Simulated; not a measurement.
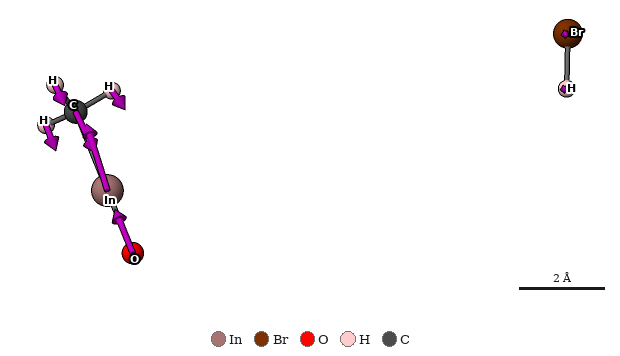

This is a constrained relaxation of CH₄BrInO. The starting structure is drawn; purple arrows show the displacements, 20 times their true length. The two geometries are superimposed by the best rigid fit.

The picture is a ball-and-stick view, seen at a tilt.

The reaction that was planned forms Br2–H4 and breaks In1–Br2, O3–H4 (atoms numbered from 1 in input order).

All numbers below come from RKS PBE0-D4/def2-SVP. Settings: held fixed: the distance between atoms 2 (Br) and 4 (H), the distance between atoms 1 (In) and 2 (Br), the distance between atoms 3 (O) and 4 (H), counting from 1; force threshold 0.04 eV/Å; at most 150 steps.

Which element moves most?

Indium: up to 0.094 Å, against 0.065 Å for oxygen.

What did the optimiser do to the structure, and how much energy did it gain?

The largest move after the best rigid fit is that of the In atom, 0.094 Å. Largest moves by element: In 0.094 Å, O 0.065 Å, C 0.063 Å, H 0.037 Å, Br 0.009 Å. Among the contacts that change: C–In 2.274 → 2.118 Å, In–O 1.814 → 1.843 Å, C–H 1.085 → 1.098 Å. The energy falls by 3.52 kcal/mol in 3 geometry steps. The largest force component left free by the constraints goes from 2.3 to 0.0092 eV/Å.

Limits of the set-up: the start holds two separate molecules, 11.3 Å apart at their closest, whose relative position is a soft coordinate.

Time and hardware: the PBE0-D4/def2-SVP run behind this (8 atoms in its input) needed 4 s (wall time) on 8 threads of Intel Xeon 6975P-C. Command: `dft run in.yaml --threads 8 --pin off --events-out ev --progress --plain --max-ram 19148MiB`. The host was shared, and the program was a development build.
